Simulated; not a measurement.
Run report: SiH$_{5}$Br, molecular dynamics (part 1 of 3)

The run: molecular dynamics of SiH$_{5}$Br. Method and program: RKS B3LYP/def2-TZVP.

It belongs to a series of runs on one base structure; here: dynamics from the highest image of the converged band. Figures and captions count atoms from 1; the log counts them from 0 in places.

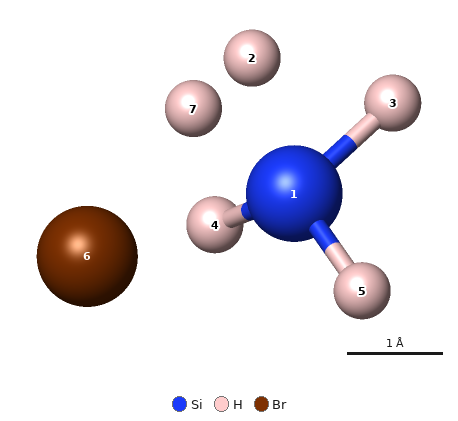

Figure 1. The structure as given in the input (ball-and-stick view, seen at a tilt; atoms are numbered from 1 in the order of the input). Bond lengths as drawn: H–Si 1.47 to 1.49 Å.

### Input
```yaml
crystal:
  periodic: [false, false, false]
  atoms:
    - { symbol: Si, position_ang: [-0.173746, 0.0, -0.044753] }
    - { symbol: H, position_ang: [0.046677, 0.0, 1.669335] }
    - { symbol: H, position_ang: [1.314189, 0.0, 0.03877] }
    - { symbol: H, position_ang: [-0.550615, 1.285274, -0.641499] }
    - { symbol: H, position_ang: [-0.550614, -1.285275, -0.6415] }
    - { symbol: Br, position_ang: [-2.675299, 0.0, 1.058804] }
    - { symbol: H, position_ang: [-0.823093, 0.0, 1.654845] }
basis:
  gaussian: { orbitals: def2-TZVP }
hamiltonian:
  xc: b3lyp
md:
  timestep: 0.5
  n_steps: 200
  ensemble: nve
  temperature: 100.0
  initial_velocities: maxwell_boltzmann
  seed: 11139
```

Machine: 4 threads of Arm Neoverse V2, 24 GiB of memory available, shared host.

Run as:
```bash
dft run input.yaml --threads 4 --pin off --max-ram 5120MiB --backend cpu --events-out ev --progress --plain --runs-dir out
```

### What the program printed
```
Engine: dft, aarch64-unknown-linux-gnu
Functional definition: B3LYP
  parameter a0 = 0.2
  parameter ax = 0.72
  parameter ac = 0.81
  exchange = (1 - a0 - ax)*slater_x + ax*b88_x + a0*exact_x
  correlation = (1 - ac)*vwn_rpa_c + ac*lyp_c
894 factors; their error is unknown
mean field evaluation 1: about -78004.5240 eV, gradient 1.3e1 eV
mean field evaluation 2: about -78004.6964 eV, gradient 1.1e1 eV
mean field evaluation 4: about -78005.0318 eV, gradient 4.7e-1 eV
mean field evaluation 8: about -78005.3997 eV, gradient 3.3e-1 eV
mean field evaluation 16: about -78005.3998 eV, gradient 1.8e-5 eV
mean field -78005.39975870 eV, -2866.6455671731 hartree, gradient 1.8e-5 eV, S^2 0.000000; 0 other end points of the search recorded, 0 dependent functions left out
the calculation of the forces begins
reference -78005.39999635 eV, -2866.6455759066 hartree; 27, 27 occupied and 88, 88 virtual orbitals, 894 factors
md step     0: t =     0.00 fs  T =   100.0 K  F+E_penalty+E_count = -78005.39975870 eV  E_kin = 0.064630 eV  conserved = -78005.33512870 eV  (27 SCF iters)
these checks for a lower state are left out or cut short: starts, cluster_reference, orbital_swaps, neighbouring_geometries, increment
894 factors; their error is unknown
mean field -78005.39899265 eV, -2866.6455390213 hartree, gradient 2.5e-5 eV, S^2 0.000000; 0 other end points of the search recorded, 0 dependent functions left out
the calculation of the forces begins
reference -78005.39923030 eV, -2866.6455477551 hartree; 27, 27 occupied and 88, 88 virtual orbitals, 894 factors
md step     1: t =     0.50 fs  T =    98.8 K  F+E_penalty+E_count = -78005.39899265 eV  E_kin = 0.063866 eV  conserved = -78005.33512645 eV  (30 SCF iters)
[... from here on the SCF iterations and repeated set-up lines of each step are left out, up to the last step ...]
md step     2: t =     1.00 fs  T =    96.0 K  F+E_penalty+E_count = -78005.39715488 eV  E_kin = 0.062037 eV  conserved = -78005.33511797 eV  (30 SCF iters)
md step     3: t =     1.50 fs  T =    91.7 K  F+E_penalty+E_count = -78005.39438659 eV  E_kin = 0.059282 eV  conserved = -78005.33510463 eV  (30 SCF iters)
md step     4: t =     2.00 fs  T =    86.4 K  F+E_penalty+E_count = -78005.39090456 eV  E_kin = 0.055816 eV  conserved = -78005.33508869 eV  (30 SCF iters)
md step     5: t =     2.50 fs  T =    80.3 K  F+E_penalty+E_count = -78005.38696608 eV  E_kin = 0.051893 eV  conserved = -78005.33507264 eV  (30 SCF iters)
md step     6: t =     3.00 fs  T =    73.9 K  F+E_penalty+E_count = -78005.38282958 eV  E_kin = 0.047771 eV  conserved = -78005.33505876 eV  (30 SCF iters)
md step     7: t =     3.50 fs  T =    67.6 K  F+E_penalty+E_count = -78005.37871852 eV  E_kin = 0.043670 eV  conserved = -78005.33504867 eV  (30 SCF iters)
md step     8: t =     4.00 fs  T =    61.5 K  F+E_penalty+E_count = -78005.37479542 eV  E_kin = 0.039752 eV  conserved = -78005.33504314 eV  (30 SCF iters)
md step     9: t =     4.50 fs  T =    55.9 K  F+E_penalty+E_count = -78005.37114990 eV  E_kin = 0.036108 eV  conserved = -78005.33504197 eV  (30 SCF iters)
md step    10: t =     5.00 fs  T =    50.7 K  F+E_penalty+E_count = -78005.36780160 eV  E_kin = 0.032757 eV  conserved = -78005.33504419 eV  (30 SCF iters)
md step    11: t =     5.50 fs  T =    45.9 K  F+E_penalty+E_count = -78005.36471571 eV  E_kin = 0.029667 eV  conserved = -78005.33504829 eV  (30 SCF iters)
md step    12: t =     6.00 fs  T =    41.4 K  F+E_penalty+E_count = -78005.36182696 eV  E_kin = 0.026774 eV  conserved = -78005.33505256 eV  (30 SCF iters)
md step    13: t =     6.50 fs  T =    37.2 K  F+E_penalty+E_count = -78005.35906730 eV  E_kin = 0.024012 eV  conserved = -78005.33505534 eV  (30 SCF iters)
md step    14: t =     7.00 fs  T =    33.0 K  F+E_penalty+E_count = -78005.35639246 eV  E_kin = 0.021337 eV  conserved = -78005.33505530 eV  (30 SCF iters)
md step    15: t =     7.50 fs  T =    29.0 K  F+E_penalty+E_count = -78005.35380341 eV  E_kin = 0.018752 eV  conserved = -78005.33505161 eV  (30 SCF iters)
md step    16: t =     8.00 fs  T =    25.2 K  F+E_penalty+E_count = -78005.35135938 eV  E_kin = 0.016315 eV  conserved = -78005.33504412 eV  (30 SCF iters)
md step    17: t =     8.50 fs  T =    21.9 K  F+E_penalty+E_count = -78005.34918009 eV  E_kin = 0.014147 eV  conserved = -78005.33503343 eV  (30 SCF iters)
md step    18: t =     9.00 fs  T =    19.2 K  F+E_penalty+E_count = -78005.34743597 eV  E_kin = 0.012415 eV  conserved = -78005.33502092 eV  (45 SCF iters)
md step    19: t =     9.50 fs  T =    17.5 K  F+E_penalty+E_count = -78005.34632663 eV  E_kin = 0.011318 eV  conserved = -78005.33500836 eV  (30 SCF iters)
md step    20: t =    10.00 fs  T =    17.1 K  F+E_penalty+E_count = -78005.34605112 eV  E_kin = 0.011053 eV  conserved = -78005.33499797 eV  (30 SCF iters)
md step    21: t =    10.50 fs  T =    18.2 K  F+E_penalty+E_count = -78005.34677387 eV  E_kin = 0.011782 eV  conserved = -78005.33499178 eV  (30 SCF iters)
md step    22: t =    11.00 fs  T =    21.0 K  F+E_penalty+E_count = -78005.34859361 eV  E_kin = 0.013603 eV  conserved = -78005.33499103 eV  (30 SCF iters)
md step    23: t =    11.50 fs  T =    25.6 K  F+E_penalty+E_count = -78005.35152296 eV  E_kin = 0.016527 eV  conserved = -78005.33499609 eV  (30 SCF iters)
md step    24: t =    12.00 fs  T =    31.7 K  F+E_penalty+E_count = -78005.35548358 eV  E_kin = 0.020477 eV  conserved = -78005.33500619 eV  (30 SCF iters)
md step    25: t =    12.50 fs  T =    39.1 K  F+E_penalty+E_count = -78005.36031924 eV  E_kin = 0.025300 eV  conserved = -78005.33501943 eV  (30 SCF iters)
md step    26: t =    13.00 fs  T =    47.6 K  F+E_penalty+E_count = -78005.36582479 eV  E_kin = 0.030791 eV  conserved = -78005.33503333 eV  (29 SCF iters)
md step    27: t =    13.50 fs  T =    56.8 K  F+E_penalty+E_count = -78005.37178382 eV  E_kin = 0.036738 eV  conserved = -78005.33504569 eV  (29 SCF iters)
md step    28: t =    14.00 fs  T =    66.5 K  F+E_penalty+E_count = -78005.37800469 eV  E_kin = 0.042950 eV  conserved = -78005.33505474 eV  (30 SCF iters)
md step    29: t =    14.50 fs  T =    76.3 K  F+E_penalty+E_count = -78005.38434698 eV  E_kin = 0.049287 eV  conserved = -78005.33505987 eV  (30 SCF iters)
md step    30: t =    15.00 fs  T =    86.1 K  F+E_penalty+E_count = -78005.39073177 eV  E_kin = 0.055670 eV  conserved = -78005.33506134 eV  (30 SCF iters)
md step    31: t =    15.50 fs  T =    96.0 K  F+E_penalty+E_count = -78005.39713685 eV  E_kin = 0.062077 eV  conserved = -78005.33506011 eV  (30 SCF iters)
md step    32: t =    16.00 fs  T =   106.0 K  F+E_penalty+E_count = -78005.40358238 eV  E_kin = 0.068525 eV  conserved = -78005.33505724 eV  (30 SCF iters)
md step    33: t =    16.50 fs  T =   116.1 K  F+E_penalty+E_count = -78005.41011538 eV  E_kin = 0.075062 eV  conserved = -78005.33505333 eV  (29 SCF iters)
md step    34: t =    17.00 fs  T =   126.5 K  F+E_penalty+E_count = -78005.41680050 eV  E_kin = 0.081752 eV  conserved = -78005.33504840 eV  (30 SCF iters)
md step    35: t =    17.50 fs  T =   137.2 K  F+E_penalty+E_count = -78005.42371926 eV  E_kin = 0.088677 eV  conserved = -78005.33504230 eV  (30 SCF iters)
md step    36: t =    18.00 fs  T =   148.4 K  F+E_penalty+E_count = -78005.43097371 eV  E_kin = 0.095939 eV  conserved = -78005.33503457 eV  (30 SCF iters)
md step    37: t =    18.50 fs  T =   160.4 K  F+E_penalty+E_count = -78005.43868959 eV  E_kin = 0.103664 eV  conserved = -78005.33502566 eV  (30 SCF iters)
md step    38: t =    19.00 fs  T =   173.3 K  F+E_penalty+E_count = -78005.44701029 eV  E_kin = 0.111994 eV  conserved = -78005.33501672 eV  (30 SCF iters)
md step    39: t =    19.50 fs  T =   187.3 K  F+E_penalty+E_count = -78005.45607981 eV  E_kin = 0.121070 eV  conserved = -78005.33500947 eV  (29 SCF iters)
md step    40: t =    20.00 fs  T =   202.7 K  F+E_penalty+E_count = -78005.46601644 eV  E_kin = 0.131011 eV  conserved = -78005.33500582 eV  (29 SCF iters)
md step    41: t =    20.50 fs  T =   219.5 K  F+E_penalty+E_count = -78005.47688378 eV  E_kin = 0.141876 eV  conserved = -78005.33500731 eV  (29 SCF iters)
md step    42: t =    21.00 fs  T =   237.7 K  F+E_penalty+E_count = -78005.48866923 eV  E_kin = 0.153655 eV  conserved = -78005.33501420 eV  (29 SCF iters)
md step    43: t =    21.50 fs  T =   257.2 K  F+E_penalty+E_count = -78005.50128252 eV  E_kin = 0.166258 eV  conserved = -78005.33502502 eV  (29 SCF iters)
md step    44: t =    22.00 fs  T =   277.8 K  F+E_penalty+E_count = -78005.51458352 eV  E_kin = 0.179548 eV  conserved = -78005.33503585 eV  (29 SCF iters)
md step    45: t =    22.50 fs  T =   299.2 K  F+E_penalty+E_count = -78005.52844408 eV  E_kin = 0.193403 eV  conserved = -78005.33504119 eV  (29 SCF iters)
md step    46: t =    23.00 fs  T =   321.5 K  F+E_penalty+E_count = -78005.54283298 eV  E_kin = 0.207797 eV  conserved = -78005.33503581 eV  (29 SCF iters)
md step    47: t =    23.50 fs  T =   344.9 K  F+E_penalty+E_count = -78005.55789530 eV  E_kin = 0.222878 eV  conserved = -78005.33501696 eV  (29 SCF iters)
md step    48: t =    24.00 fs  T =   369.8 K  F+E_penalty+E_count = -78005.57398611 eV  E_kin = 0.238999 eV  conserved = -78005.33498748 eV  (29 SCF iters)
md step    49: t =    24.50 fs  T =   397.1 K  F+E_penalty+E_count = -78005.59162014 eV  E_kin = 0.256665 eV  conserved = -78005.33495550 eV  (42 SCF iters)
md step    50: t =    25.00 fs  T =   427.7 K  F+E_penalty+E_count = -78005.61133975 eV  E_kin = 0.276408 eV  conserved = -78005.33493157 eV  (29 SCF iters)
md step    51: t =    25.50 fs  T =   462.1 K  F+E_penalty+E_count = -78005.63355314 eV  E_kin = 0.298631 eV  conserved = -78005.33492249 eV  (29 SCF iters)
md step    52: t =    26.00 fs  T =   500.5 K  F+E_penalty+E_count = -78005.65843107 eV  E_kin = 0.323504 eV  conserved = -78005.33492730 eV  (29 SCF iters)
md step    53: t =    26.50 fs  T =   543.1 K  F+E_penalty+E_count = -78005.68592421 eV  E_kin = 0.350986 eV  conserved = -78005.33493788 eV  (29 SCF iters)
md step    54: t =    27.00 fs  T =   589.4 K  F+E_penalty+E_count = -78005.71588935 eV  E_kin = 0.380945 eV  conserved = -78005.33494448 eV  (29 SCF iters)
md step    55: t =    27.50 fs  T =   639.5 K  F+E_penalty+E_count = -78005.74824166 eV  E_kin = 0.413300 eV  conserved = -78005.33494172 eV  (29 SCF iters)
md step    56: t =    28.00 fs  T =   693.3 K  F+E_penalty+E_count = -78005.78303893 eV  E_kin = 0.448107 eV  conserved = -78005.33493201 eV  (29 SCF iters)
md step    57: t =    28.50 fs  T =   751.2 K  F+E_penalty+E_count = -78005.82045053 eV  E_kin = 0.485527 eV  conserved = -78005.33492319 eV  (29 SCF iters)
md step    58: t =    29.00 fs  T =   813.4 K  F+E_penalty+E_count = -78005.86063884 eV  E_kin = 0.525715 eV  conserved = -78005.33492412 eV  (28 SCF iters)
md step    59: t =    29.50 fs  T =   879.9 K  F+E_penalty+E_count = -78005.90362500 eV  E_kin = 0.568686 eV  conserved = -78005.33493936 eV  (28 SCF iters)
md step    60: t =    30.00 fs  T =   950.4 K  F+E_penalty+E_count = -78005.94922081 eV  E_kin = 0.614255 eV  conserved = -78005.33496597 eV  (27 SCF iters)
md step    61: t =    30.50 fs  T =  1024.4 K  F+E_penalty+E_count = -78005.99707601 eV  E_kin = 0.662082 eV  conserved = -78005.33499412 eV  (28 SCF iters)
md step    62: t =    31.00 fs  T =  1101.4 K  F+E_penalty+E_count = -78006.04683081 eV  E_kin = 0.711819 eV  conserved = -78005.33501158 eV  (28 SCF iters)
md step    63: t =    31.50 fs  T =  1181.0 K  F+E_penalty+E_count = -78006.09829769 eV  E_kin = 0.763286 eV  conserved = -78005.33501191 eV  (28 SCF iters)
md step    64: t =    32.00 fs  T =  1263.4 K  F+E_penalty+E_count = -78006.15155188 eV  E_kin = 0.816552 eV  conserved = -78005.33500037 eV  (28 SCF iters)
md step    65: t =    32.50 fs  T =  1349.0 K  F+E_penalty+E_count = -78006.20683988 eV  E_kin = 0.871846 eV  conserved = -78005.33499340 eV  (28 SCF iters)
md step    66: t =    33.00 fs  T =  1437.9 K  F+E_penalty+E_count = -78006.26432666 eV  E_kin = 0.929319 eV  conserved = -78005.33500770 eV  (28 SCF iters)
md step    67: t =    33.50 fs  T =  1529.9 K  F+E_penalty+E_count = -78006.32384123 eV  E_kin = 0.988793 eV  conserved = -78005.33504794 eV  (28 SCF iters)
md step    68: t =    34.00 fs  T =  1624.2 K  F+E_penalty+E_count = -78006.38480716 eV  E_kin = 1.049704 eV  conserved = -78005.33510287 eV  (28 SCF iters)
md step    69: t =    34.50 fs  T =  1719.4 K  F+E_penalty+E_count = -78006.44641478 eV  E_kin = 1.111261 eV  conserved = -78005.33515357 eV  (28 SCF iters)
md step    70: t =    35.00 fs  T =  1814.5 K  F+E_penalty+E_count = -78006.50790899 eV  E_kin = 1.172722 eV  conserved = -78005.33518712 eV  (28 SCF iters)
md step    71: t =    35.50 fs  T =  1908.7 K  F+E_penalty+E_count = -78006.56878939 eV  E_kin = 1.233585 eV  conserved = -78005.33520433 eV  (29 SCF iters)
md step    72: t =    36.00 fs  T =  2001.5 K  F+E_penalty+E_count = -78006.62880455 eV  E_kin = 1.293588 eV  conserved = -78005.33521607 eV  (29 SCF iters)
md step    73: t =    36.50 fs  T =  2092.8 K  F+E_penalty+E_count = -78006.68778309 eV  E_kin = 1.352547 eV  conserved = -78005.33523567 eV  (29 SCF iters)
md step    74: t =    37.00 fs  T =  2181.9 K  F+E_penalty+E_count = -78006.74543138 eV  E_kin = 1.410161 eV  conserved = -78005.33526989 eV  (29 SCF iters)
md step    75: t =    37.50 fs  T =  2268.2 K  F+E_penalty+E_count = -78006.80122798 eV  E_kin = 1.465913 eV  conserved = -78005.33531505 eV  (28 SCF iters)
md step    76: t =    38.00 fs  T =  2350.5 K  F+E_penalty+E_count = -78006.85448378 eV  E_kin = 1.519127 eV  conserved = -78005.33535723 eV  (28 SCF iters)
md step    77: t =    38.50 fs  T =  2427.9 K  F+E_penalty+E_count = -78006.90455396 eV  E_kin = 1.569173 eV  conserved = -78005.33538101 eV  (28 SCF iters)
md step    78: t =    39.00 fs  T =  2499.9 K  F+E_penalty+E_count = -78006.95107745 eV  E_kin = 1.615699 eV  conserved = -78005.33537871 eV  (28 SCF iters)
md step    79: t =    39.50 fs  T =  2566.5 K  F+E_penalty+E_count = -78006.99409670 eV  E_kin = 1.658741 eV  conserved = -78005.33535597 eV  (43 SCF iters)
md step    80: t =    40.00 fs  T =  2628.3 K  F+E_penalty+E_count = -78007.03396863 eV  E_kin = 1.698638 eV  conserved = -78005.33533021 eV  (28 SCF iters)
md step    81: t =    40.50 fs  T =  2685.7 K  F+E_penalty+E_count = -78007.07109674 eV  E_kin = 1.735777 eV  conserved = -78005.33532007 eV  (28 SCF iters)
md step    82: t =    41.00 fs  T =  2739.2 K  F+E_penalty+E_count = -78007.10565527 eV  E_kin = 1.770324 eV  conserved = -78005.33533092 eV  (28 SCF iters)
md step    83: t =    41.50 fs  T =  2788.4 K  F+E_penalty+E_count = -78007.13751203 eV  E_kin = 1.802161 eV  conserved = -78005.33535059 eV  (28 SCF iters)
md step    84: t =    42.00 fs  T =  2833.1 K  F+E_penalty+E_count = -78007.16640725 eV  E_kin = 1.831047 eV  conserved = -78005.33536043 eV  (28 SCF iters)
md step    85: t =    42.50 fs  T =  2873.1 K  F+E_penalty+E_count = -78007.19223523 eV  E_kin = 1.856886 eV  conserved = -78005.33534912 eV  (28 SCF iters)
md step    86: t =    43.00 fs  T =  2908.7 K  F+E_penalty+E_count = -78007.21521873 eV  E_kin = 1.879900 eV  conserved = -78005.33531890 eV  (28 SCF iters)
md step    87: t =    43.50 fs  T =  2940.7 K  F+E_penalty+E_count = -78007.23587496 eV  E_kin = 1.900593 eV  conserved = -78005.33528238 eV  (28 SCF iters)
md step    88: t =    44.00 fs  T =  2970.1 K  F+E_penalty+E_count = -78007.25481872 eV  E_kin = 1.919564 eV  conserved = -78005.33525457 eV  (28 SCF iters)
md step    89: t =    44.50 fs  T =  2997.5 K  F+E_penalty+E_count = -78007.27253194 eV  E_kin = 1.937288 eV  conserved = -78005.33524347 eV  (28 SCF iters)
md step    90: t =    45.00 fs  T =  3023.3 K  F+E_penalty+E_count = -78007.28923506 eV  E_kin = 1.953988 eV  conserved = -78005.33524709 eV  (28 SCF iters)
md step    91: t =    45.50 fs  T =  3047.6 K  F+E_penalty+E_count = -78007.30492291 eV  E_kin = 1.969669 eV  conserved = -78005.33525342 eV  (28 SCF iters)
md step    92: t =    46.00 fs  T =  3070.2 K  F+E_penalty+E_count = -78007.31954663 eV  E_kin = 1.984298 eV  conserved = -78005.33524842 eV  (27 SCF iters)
md step    93: t =    46.50 fs  T =  3091.4 K  F+E_penalty+E_count = -78007.33322728 eV  E_kin = 1.998002 eV  conserved = -78005.33522551 eV  (27 SCF iters)
md step    94: t =    47.00 fs  T =  3111.8 K  F+E_penalty+E_count = -78007.34635565 eV  E_kin = 2.011164 eV  conserved = -78005.33519120 eV  (28 SCF iters)
md step    95: t =    47.50 fs  T =  3132.2 K  F+E_penalty+E_count = -78007.35948488 eV  E_kin = 2.024321 eV  conserved = -78005.33516429 eV  (28 SCF iters)
md step    96: t =    48.00 fs  T =  3153.2 K  F+E_penalty+E_count = -78007.37304688 eV  E_kin = 2.037884 eV  conserved = -78005.33516292 eV  (28 SCF iters)
md step    97: t =    48.50 fs  T =  3174.8 K  F+E_penalty+E_count = -78007.38708346 eV  E_kin = 2.051893 eV  conserved = -78005.33519034 eV  (28 SCF iters)
md step    98: t =    49.00 fs  T =  3196.6 K  F+E_penalty+E_count = -78007.40119585 eV  E_kin = 2.065963 eV  conserved = -78005.33523257 eV  (28 SCF iters)
md step    99: t =    49.50 fs  T =  3217.5 K  F+E_penalty+E_count = -78007.41474684 eV  E_kin = 2.079476 eV  conserved = -78005.33527100 eV  (28 SCF iters)
md step   100: t =    50.00 fs  T =  3236.7 K  F+E_penalty+E_count = -78007.42715301 eV  E_kin = 2.091860 eV  conserved = -78005.33529302 eV  (28 SCF iters)
md step   101: t =    50.50 fs  T =  3253.6 K  F+E_penalty+E_count = -78007.43807710 eV  E_kin = 2.102778 eV  conserved = -78005.33529946 eV  (28 SCF iters)
md step   102: t =    51.00 fs  T =  3268.0 K  F+E_penalty+E_count = -78007.44741646 eV  E_kin = 2.112114 eV  conserved = -78005.33530212 eV  (28 SCF iters)
md step   103: t =    51.50 fs  T =  3279.9 K  F+E_penalty+E_count = -78007.45512710 eV  E_kin = 2.119813 eV  conserved = -78005.33531428 eV  (27 SCF iters)
md step   104: t =    52.00 fs  T =  3289.0 K  F+E_penalty+E_count = -78007.46102076 eV  E_kin = 2.125679 eV  conserved = -78005.33534186 eV  (27 SCF iters)
md step   105: t =    52.50 fs  T =  3294.6 K  F+E_penalty+E_count = -78007.46467455 eV  E_kin = 2.129295 eV  conserved = -78005.33537955 eV  (27 SCF iters)
md step   106: t =    53.00 fs  T =  3295.8 K  F+E_penalty+E_count = -78007.46551194 eV  E_kin = 2.130098 eV  conserved = -78005.33541354 eV  (28 SCF iters)
md step   107: t =    53.50 fs  T =  3292.0 K  F+E_penalty+E_count = -78007.46301832 eV  E_kin = 2.127590 eV  conserved = -78005.33542788 eV  (28 SCF iters)
```

Run time: the B3LYP/def2-TZVP dynamics run behind this (7 atoms in its input) took 2.9 min of wall time on 4 threads of Arm Neoverse V2. The machine was shared, so the time is rough. The program was a development build.
